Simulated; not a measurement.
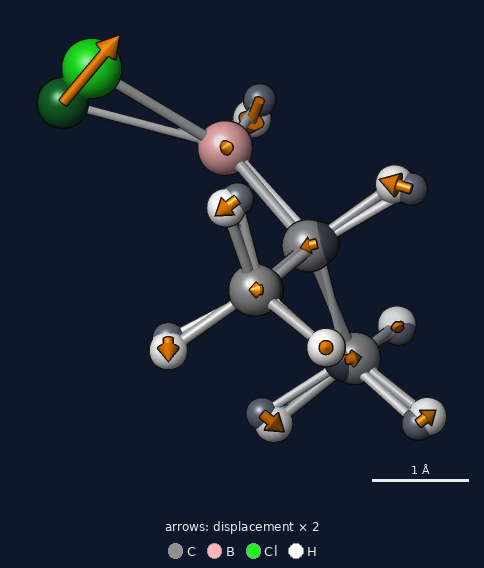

This is a relaxation of C3H8BCl (coarse preliminary run). The starting structure is drawn faded, the final one solid; orange arrows show the displacements, 2 times their true length. The two geometries are superimposed by the best rigid fit.

A ball-and-stick model, seen from a free direction.

The start comes from a force field.

Computed with an electronic-structure code, RKS PBE-D4/def2-SVP. (force threshold 0.03 eV/Å; at most 200 steps)

**What did the optimiser do to the structure, and how much energy did it gain?**

The largest move after the best rigid fit is that of the Cl atom, 0.48 Å. By element the largest moves are Cl 0.48 Å, H 0.27 Å, C 0.10 Å, B 0.07 Å. Near-neighbour distances that change, for instance: B–Cl 1.909 → 1.764 Å, B–H 1.093 → 1.217 Å, C–H 1.182 → 1.108 Å, C–H 1.052 → 1.110 Å. Bond angles that change, for instance: B–C–H 106.4° → 99.3°, H–C–H 103.1° → 107.9°, H–C–H 112.1° → 107.4°. After 12 accepted moves (14 points after the start) the energy has fallen by 0.732 eV. The largest force component goes from 4.8 to 0.024 eV/Å. The line search rejected the trial steps at points 8, 11 of the run, counted from 0. The run took about 70 core-seconds on a shared host.

Hardware used: 4 threads of Arm Neoverse V1. The machine was shared with other jobs. The program was a development build.
